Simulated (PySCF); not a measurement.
## Electronic structure of C3H7FGeO2 in real space

Input file:

```
{"job": {"kind": "uv", "xc": "wB97X-D", "basis": "def2-SVPD", "nstates": 8, "ntriplets": 3}, "charge": 0, "multiplicity": 1}
C      2.317931     0.749686    -0.604733
O      1.864562    -0.512689    -0.147392
Ge     0.224155    -1.051868     0.097022
O     -0.889610    -0.438712    -1.217277
C     -1.932673     0.016803    -0.360410
C     -1.289605    -0.032492     1.024390
F     -2.033488    -0.698329     1.957991
H      3.268827     0.579127    -1.110678
H      1.614434     1.200513    -1.307432
H      2.475904     1.427324     0.236920
H      0.456998    -2.547185     0.163617
H     -2.790371    -0.658378    -0.408357
H     -2.241277     1.017273    -0.667793
H     -1.046465     0.948454     1.442067
```

Command:

```sh
OMP_NUM_THREADS=1 python probes_run.py task.json out
```

Geometry: GFN2-xTB.

All numbers below come from wB97X-D/def2-SVPD, SCF density, gas phase (PySCF).

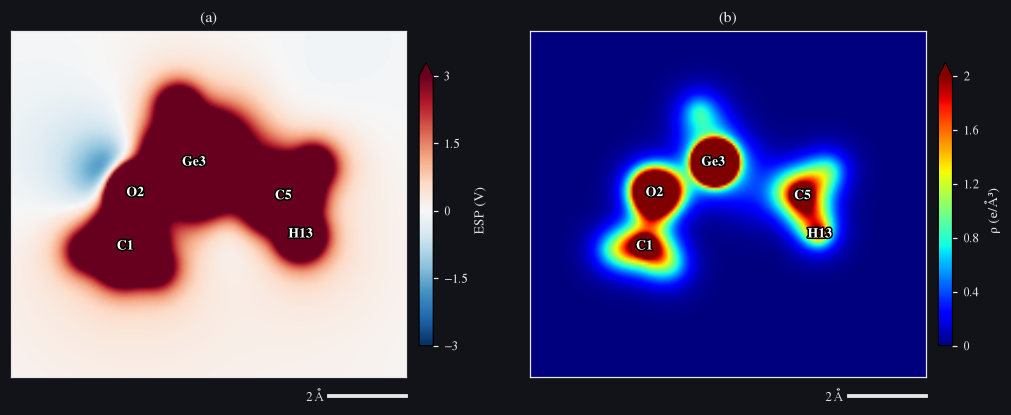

Figure 1. (a) molecular electrostatic potential; (b) total electron density on the plane of atoms C1, O2 and Ge3.

### Describe what can be read from this map.

The plane passes through C, O, Ge and H nuclei.
C–O (1.42 Å): the density is about 2 e/Å³ at the midpoint, with its minimum of 1.7 e/Å³ about 0.5 Å from C.
Ge–O (1.74 Å): ρ at the midpoint is about 1 e/Å³.
C–H (1.09 Å): the density is about 2 e/Å³ at the midpoint.
In this plane, outside the dense part of the molecule, the potential is most negative (−1.6 V) near O2.

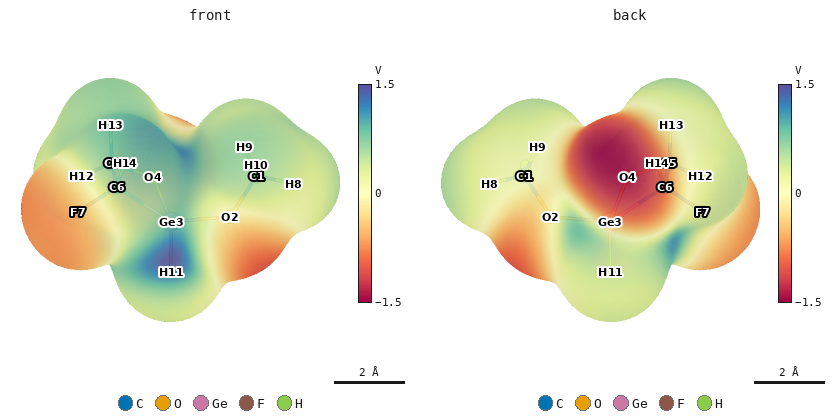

Figure 2. The electrostatic potential painted on the density surface at 0.001 e/bohr³, seen from the front and from behind; red is negative and blue positive.

### Describe the electrostatic potential map.

The most negative region (about −1.4 V) lies over O4, the most positive (about +1.4 V) over Ge3. O4 is a likely acceptor of a hydrogen bond.

### What dipole moment does the calculation give?

Its dipole moment is 1.63 D.

Time and hardware: the TDDFT wB97X-D/def2-SVPD run behind this (14 atoms in its input) took 76 s on one thread of Arm Neoverse V1, with a peak memory of 0.95 GiB. The host was shared, so the time is rough.
